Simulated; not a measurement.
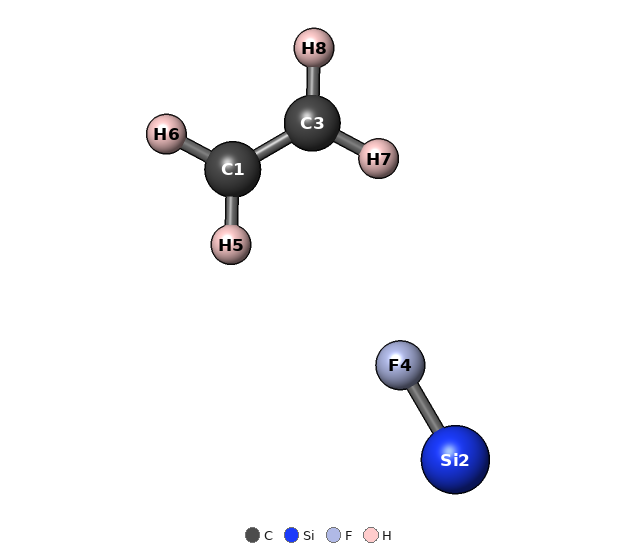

Charge +1, singlet. The geometry was computed by an optimisation with PBE-D4/def2-SVP. No frequency run is at hand to confirm it as a minimum.

Which atoms are bonded, and how long are the bonds?

```csv
bond,length (Å)
C1–C3,1.352
C1–H5,1.102
C1–H6,1.102
Si2–F4,1.601
C3–H7,1.102
C3–H8,1.101
```

The calculation behind this (8 atoms in its input) needed 58 s of wall time on 2 threads of Arm Neoverse V1. The host was shared with other jobs. The program was a development build.
